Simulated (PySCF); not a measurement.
# 3-Nitrotoluene: NMR shifts and electronic excitations in gas and solvents

Aim: compute the NMR shifts and electronic excitations of 3-Nitrotoluene (`Cc1cccc([N+](=O)[O-])c1`), and see what a dielectric continuum does where one was used.

Programs: PySCF 2.14.0, with density-fitted response routines of our own. Each step states its level of theory. These are calculated values for one molecule, in the gas phase or a continuum, unless marked as measured. Atoms are numbered from 0 throughout.

## 1. The molecule as given

17 atoms, charge 0, multiplicity 1; geometry from: GFN2-xTB. The atoms were then displaced at random by about 0.01 Å, so the start is not that level's minimum.

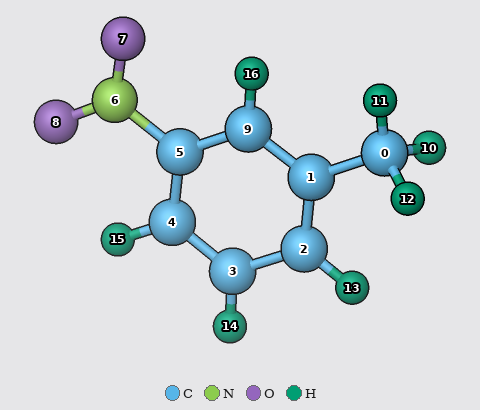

As it starts; carbon blue, nitrogen green, oxygen purple, hydrogen teal, atoms numbered.

## 2. Relaxing the molecule at PBE0-D3(BJ)/def2-SVP

What the job is given:

```
{"job": {"xc": "PBE0", "basis": "def2-SVP", "d3": "d3bj", "grid": 1, "shake": 0.01, "kind": "geom"}, "charge": 0, "multiplicity": 1}
C     -2.401230    -0.719300     0.264910
C     -1.068470    -0.099350     0.077040
C     -0.943300     1.259400    -0.216810
C      0.357440     1.836480    -0.395610
C      1.462660     1.053510    -0.303760
C      1.325560    -0.286650    -0.007920
N      2.517390    -1.116140     0.102950
O      2.370030    -2.283790     0.357050
O      3.582640    -0.578400    -0.052940
C      0.077950    -0.873280     0.191430
H     -2.976970    -0.674260    -0.672760
H     -2.346910    -1.723890     0.602450
H     -3.023200    -0.113720     0.980010
H     -1.825740     1.877200    -0.281360
H      0.402510     2.876450    -0.612410
H      2.449650     1.492200    -0.424020
H      0.023460    -1.914620     0.401910
```

Launch:

```sh
> OMP_NUM_THREADS=1 python probes_run.py task.json out
```

This one command runs all jobs of the session in turn.

The log of the run:

```text
step   0  E = -475.19805298  max force = 0.060360
step   1  E = -475.20361592  max force = 0.009681
step   2  E = -475.20430211  max force = 0.002744
step   3  E = -475.20417040  max force = 0.005767
step   4  E = -475.20430734  max force = 0.002840
step   5  E = -475.20434545  max force = 0.001096
step   6  E = -475.20435505  max force = 0.000712
step   7  E = -475.20436760  max force = 0.000330
optimisation converged
```

Wall time 1.7 min (1 thread of Intel Xeon Platinum 8488C, shared host); peak memory 0.73 GiB.

Step by step: (the energy doesn't fall at every step)

| step | energy from step 0 (eV) | largest force component (eV/Å) |
| --- | --- | --- |
| 0 | 0.0000 | 3.1038 |
| 1 | -0.1514 | 0.4978 |
| 2 | -0.1700 | 0.1411 |
| 3 | -0.1665 | 0.2966 |
| 4 | -0.1702 | 0.1460 |
| 5 | -0.1712 | 0.0564 |
| 6 | -0.1715 | 0.0366 |
| 7 | -0.1718 | 0.0170 |

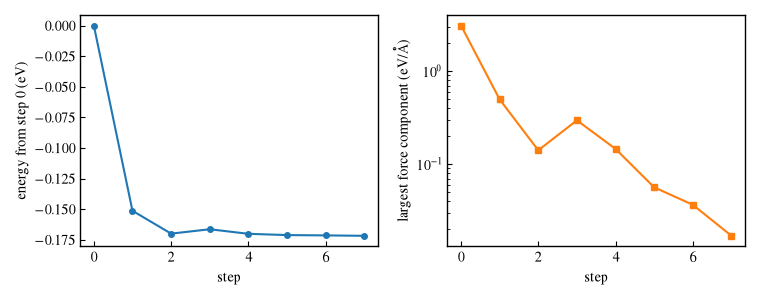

Energy and force, step by step.

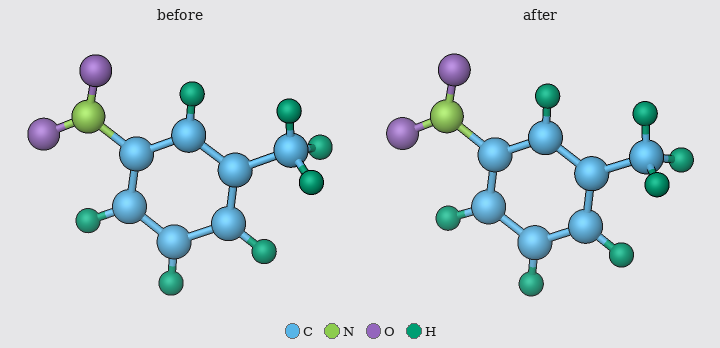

Before and after, at one scale.

Close pairs (by a distance rule), those that changed most:

| bond | before (Å) | after (Å) | change (Å) |
| --- | --- | --- | --- |
| C2–C3 | 1.434 | 1.393 | -0.041 |
| C0–H11 | 1.061 | 1.098 | +0.037 |
| C3–C4 | 1.358 | 1.392 | +0.035 |
| C3–H14 | 1.063 | 1.092 | +0.029 |
| C9–H16 | 1.064 | 1.091 | +0.027 |
| C0–H12 | 1.125 | 1.101 | -0.023 |
| C0–C1 | 1.482 | 1.501 | +0.019 |
| C2–H13 | 1.079 | 1.093 | +0.014 |

The end geometry stands in the next job.

| at the end point | value |
| --- | --- |
| point group (found at 0.08 Å tolerance) | C1 |
| rotational constants (GHz, main isotopes) | 2.680, 0.988, 0.725 |
| dipole moment (D) | 4.77 |

## 3. Shielding tensors: PBE0/pcSseg-1 in acetonitrile

What the job is given:

```
{"job": {"kind": "nmr", "xc": "PBE0", "basis": "pcSseg-1", "solvent": "acetonitrile", "pop": true}, "charge": 0, "multiplicity": 1}
C     -2.397913    -0.659283     0.546234
C     -1.061446    -0.083235     0.180547
C     -0.938144     1.265358    -0.185661
C      0.296224     1.819357    -0.517127
C      1.447981     1.037780    -0.488807
C      1.317813    -0.297390    -0.128883
N      2.521231    -1.141130    -0.093730
O      2.372970    -2.318711     0.146272
O      3.584594    -0.602387    -0.305253
C      0.092866    -0.867618     0.202614
H     -3.132042    -0.503658    -0.259430
H     -2.331257    -1.737885     0.741718
H     -2.801163    -0.176493     1.450187
H     -1.832659     1.893787    -0.211249
H      0.363323     2.872216    -0.799299
H      2.432561     1.432983    -0.737299
H      0.062216    -1.923864     0.472307
```

With the program's defaults for keys left out, this is: GIAO PBE0/pcSseg-1 NMR shielding, non-relativistic, IEF-PCM acetonitrile.

The log of the run:

```text
coarse grid: 15176 points
cycle   1  E = -475.1718574046  dE =  2.087e+00  |g| = 1.148e+00  |ddm| = 4.238e+00
cycle   2  E = -474.7027900780  dE =  4.691e-01  |g| = 2.065e+00  |ddm| = 1.949e+00
cycle   3  E = -475.4088702612  dE = -7.061e-01  |g| = 1.099e-01  |ddm| = 1.267e+00
cycle   4  E = -475.4101560588  dE = -1.286e-03  |g| = 8.094e-02  |ddm| = 1.555e-01
cycle   5  E = -475.4117477102  dE = -1.592e-03  |g| = 1.899e-02  |ddm| = 8.024e-02
cycle   6  E = -475.4118322969  dE = -8.459e-05  |g| = 3.603e-03  |ddm| = 1.786e-02
cycle   7  E = -475.4118353967  dE = -3.100e-06  |g| = 1.188e-03  |ddm| = 3.932e-03
final grid: 149472 points
cycle   8  E = -475.4915289998  dE = -2.509e-05  |g| = 1.346e-02  |ddm| = 5.711e-02
cycle   9  E = -475.4914852391  dE =  4.376e-05  |g| = 2.098e-02  |ddm| = 2.757e-02
cycle  10  E = -475.4915640248  dE = -7.879e-05  |g| = 2.206e-03  |ddm| = 1.572e-02
cycle  11  E = -475.4915650694  dE = -1.045e-06  |g| = 3.559e-04  |ddm| = 1.804e-03
cycle  12  E = -475.4915650827  dE = -1.329e-08  |g| = 2.699e-04  |ddm| = 4.730e-04
cycle  13  E = -475.4915650955  dE = -1.273e-08  |g| = 7.241e-05  |ddm| = 2.283e-04
cycle  14  E = -475.4915650965  dE = -1.015e-09  |g| = 2.032e-05  |ddm| = 7.121e-05
cycle  15  E = -475.4915650966  dE = -9.516e-11  |g| = 5.674e-06  |ddm| = 2.158e-05
converged SCF energy = -475.4915650966

GIAO shielding tensors (ppm)
atom      isotropic    diamagn.    paramagn.     s11        s22        s33       span
  0 C      161.979     244.080     -82.102    143.086    154.721    188.129     45.043
  1 C       37.393     261.282    -223.889    -60.033     -0.792    173.004    233.037
  2 C       39.963     251.913    -211.950    -69.017     21.917    166.987    236.004
  3 C       49.494     255.017    -205.523    -56.232     29.449    175.267    231.499
  4 C       57.452     253.704    -196.252    -33.810     25.900    180.266    214.077
  5 C       31.669     258.022    -226.352    -44.361     33.911    105.458    149.819
  6 N     -133.359     311.795    -445.154   -265.921   -189.444     55.288    321.209
  7 O     -257.719     399.443    -657.162   -587.222   -399.546    213.611    800.833
  8 O     -259.132     397.939    -657.071   -588.380   -400.696    211.681    800.061
  9 C       54.535     253.087    -198.552    -33.369     32.623    164.351    197.720
 10 H       28.474      27.118       1.355     23.898     27.085     34.437     10.539
 11 H       28.922      28.549       0.373     23.726     28.573     34.469     10.743
 12 H       28.462      27.038       1.425     24.160     26.727     34.500     10.340
 13 H       23.213      31.498      -8.285     19.664     22.198     27.776      8.112
 14 H       23.385      29.647      -6.263     19.742     24.289     26.123      6.381
 15 H       22.813      29.921      -7.107     18.805     23.733     25.902      7.098
 16 H       22.803      32.022      -9.219     18.483     22.516     27.411      8.928
```

Run time: 33 s. Hardware: 1 thread of Intel Xeon Platinum 8488C, shared host; peak memory 1.2 GiB.

Shifts follow as δ = σ(reference) − σ, with reference shieldings (ppm) from runs at the same level and on the same kind of geometry: 1H TMS 31.24, 13C TMS 185.5, 15N NH3 268.5, 17O H2O 343.0. The references are single molecules in the same continuum, so shifts against H2O, NH3, PH3, H3PO4 or CFCl3 are not on the usual liquid scales and can be off by tens of ppm. Atoms listed in one row are averaged.

| atoms | environment | σ (ppm) | δ (ppm) |
| --- | --- | --- | --- |
| C5 | aromatic carbon bearing nitrogen | 31.7 | 153.8 |
| C1 | substituted aromatic carbon | 37.4 | 148.1 |
| C2 | aromatic CH | 40.0 | 145.5 |
| C3 | aromatic CH | 49.5 | 136.0 |
| C9 | aromatic CH | 54.5 | 130.9 |
| C4 | aromatic CH | 57.5 | 128.0 |
| C0 | methyl carbon on an aromatic ring | 162.0 | 23.5 |
| H16 | hydrogen on an aromatic CH | 22.80 | 8.44 |
| H15 | hydrogen on an aromatic CH | 22.81 | 8.43 |
| H13 | hydrogen on an aromatic CH | 23.21 | 8.03 |
| H14 | hydrogen on an aromatic CH | 23.38 | 7.86 |
| H10, H11, H12 | hydrogen on a methyl carbon on an aromatic ring | 28.62 | 2.62 |
| N6 | nitro nitrogen | -133.4 | 401.9 |
| O7, O8 | oxygen bonded to N | -258.4 | 601.4 |

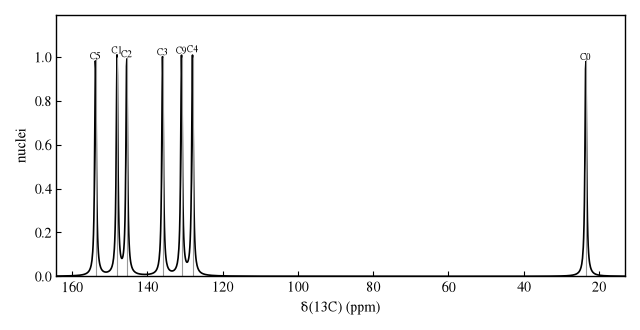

13C lines at the computed shifts, without couplings. Lines are broadened to a width of 0.52 ppm (Lorentzian).

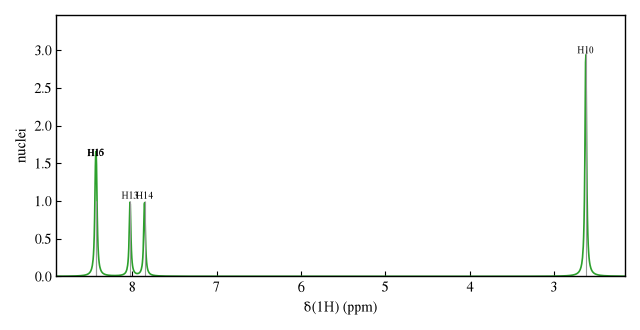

1H lines at the computed shifts, without couplings. Lines are broadened to a width of 0.02 ppm (Lorentzian).

The run also stored atomic charges by several schemes (e):

| atoms | Mulliken | IAO | Hirshfeld | ESP fit |
| --- | --- | --- | --- | --- |
| C0 | -0.14 | -0.42 | -0.11 | -0.60 |
| C1 | -0.36 | 0.03 | 0.02 | 0.45 |
| C2 | -0.01 | -0.14 | -0.03 | -0.34 |
| C3 | -0.08 | -0.14 | -0.04 | -0.05 |
| C4 | -0.02 | -0.15 | -0.05 | -0.31 |
| C5 | 0.07 | 0.02 | 0.01 | 0.15 |
| N6 | 0.25 | 0.58 | 0.24 | 0.76 |
| O7, O8 | -0.34 | -0.41 | -0.21 | -0.47 |
| C9 | 0.05 | -0.15 | -0.05 | -0.47 |

Hirshfeld charges:

C0 -0.11; C1 0.02; C2 -0.03; C3 -0.04; C4 -0.05; C5 0.01; N6 0.24; O7 -0.21; O8 -0.21; C9 -0.05; H10 0.06; H11 0.05; H12 0.06; H13 0.07; H14 0.07; H15 0.06; H16 0.05

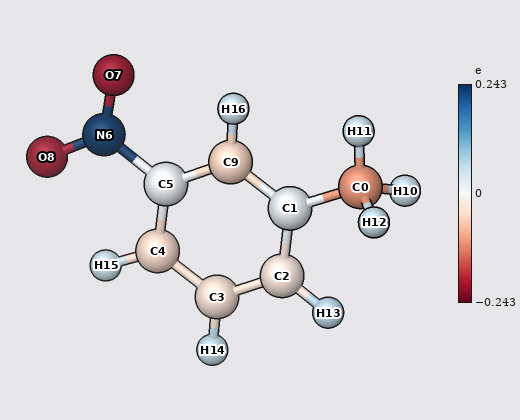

Hirshfeld charges, as colours on the atoms.

Mayer bond orders: C0–C1 1.07, C1–C2 1.38, C2–C3 1.44, C3–C4 1.42, C4–C5 1.38, C5–N6 0.76, N6–O7 1.58, N6–O8 1.58, C5–C9 1.37, C9–C1 1.40.

Ring of atoms C1, C2, C3, C4, C5, C9: NICS(0) -9.1, NICS(1) -11.2, NICS(1)zz -26.7 ppm (means of both faces).

## 4. Nuclear shieldings: PBE0/pcSseg-1 in chloroform

Settings changed since step 3:

```diff
@@ -1,2 +1,2 @@
-{"job": {"kind": "nmr", "xc": "PBE0", "basis": "pcSseg-1", "solvent": "acetonitrile", "pop": true}, "charge": 0, "multiplicity": 1}
+{"job": {"kind": "nmr", "xc": "PBE0", "basis": "pcSseg-1", "solvent": "chloroform", "pop": false}, "charge": 0, "multiplicity": 1}
 C     -2.397913    -0.659283     0.546234
```

Level: GIAO PBE0/pcSseg-1 NMR shielding, non-relativistic, IEF-PCM chloroform.

The log of the run:

```text
coarse grid: 15176 points
cycle   1  E = -475.1666639558  dE =  2.092e+00  |g| = 1.154e+00  |ddm| = 4.238e+00
cycle   2  E = -474.6802060872  dE =  4.865e-01  |g| = 2.094e+00  |ddm| = 2.003e+00
cycle   3  E = -475.4057889339  dE = -7.256e-01  |g| = 1.179e-01  |ddm| = 1.315e+00
cycle   4  E = -475.4071542206  dE = -1.365e-03  |g| = 8.925e-02  |ddm| = 1.741e-01
cycle   5  E = -475.4091136849  dE = -1.959e-03  |g| = 2.089e-02  |ddm| = 9.131e-02
cycle   6  E = -475.4092176048  dE = -1.039e-04  |g| = 3.845e-03  |ddm| = 2.023e-02
cycle   7  E = -475.4092210039  dE = -3.399e-06  |g| = 1.416e-03  |ddm| = 4.275e-03
final grid: 149472 points
cycle   8  E = -475.4889255488  dE = -2.404e-05  |g| = 1.368e-02  |ddm| = 5.681e-02
cycle   9  E = -475.4888771005  dE =  4.845e-05  |g| = 2.166e-02  |ddm| = 2.893e-02
cycle  10  E = -475.4889615217  dE = -8.442e-05  |g| = 2.430e-03  |ddm| = 1.682e-02
cycle  11  E = -475.4889627326  dE = -1.211e-06  |g| = 5.739e-04  |ddm| = 2.090e-03
cycle  12  E = -475.4889627819  dE = -4.938e-08  |g| = 2.795e-04  |ddm| = 5.940e-04
cycle  13  E = -475.4889627955  dE = -1.358e-08  |g| = 7.223e-05  |ddm| = 2.511e-04
cycle  14  E = -475.4889627967  dE = -1.144e-09  |g| = 2.119e-05  |ddm| = 7.751e-05
cycle  15  E = -475.4889627968  dE = -1.049e-10  |g| = 6.040e-06  |ddm| = 2.323e-05
converged SCF energy = -475.4889627968

GIAO shielding tensors (ppm)
atom      isotropic    diamagn.    paramagn.     s11        s22        s33       span
  0 C      161.827     244.094     -82.267    142.686    154.790    188.004     45.318
  1 C       37.988     261.363    -223.376    -59.874      0.813    173.024    232.898
  2 C       40.904     252.093    -211.189    -68.087     24.383    166.417    234.504
  3 C       49.804     255.184    -205.380    -56.183     30.762    174.833    231.016
  4 C       57.397     253.795    -196.398    -33.986     25.987    180.188    214.174
  5 C       31.727     257.644    -225.917    -45.345     34.614    105.911    151.256
  6 N     -132.143     311.752    -443.896   -267.410   -183.944     54.924    322.333
  7 O     -263.857     399.156    -663.012   -598.443   -405.995    212.868    811.311
  8 O     -265.597     397.667    -663.264   -600.288   -407.421    210.919    811.207
  9 C       54.438     253.176    -198.738    -33.647     32.858    164.104    197.751
 10 H       28.510      27.194       1.316     23.938     27.143     34.450     10.512
 11 H       28.956      28.592       0.363     23.779     28.598     34.491     10.712
 12 H       28.494      27.113       1.381     24.194     26.779     34.510     10.316
 13 H       23.338      31.605      -8.267     19.814     22.308     27.893      8.079
 14 H       23.476      29.745      -6.269     19.855     24.346     26.227      6.371
 15 H       22.838      29.902      -7.064     18.838     23.748     25.928      7.090
 16 H       22.834      32.007      -9.173     18.535     22.532     27.435      8.900
```

Wall time 30 s (1 thread of Intel Xeon Platinum 8488C, shared host); peak memory 1.4 GiB.

Key values: δ C5 153.4, C1 147.2, C2 144.3, C3 135.4, H16 8.41, H15 8.41 ppm.

(Part 1 of 2 ends here.)
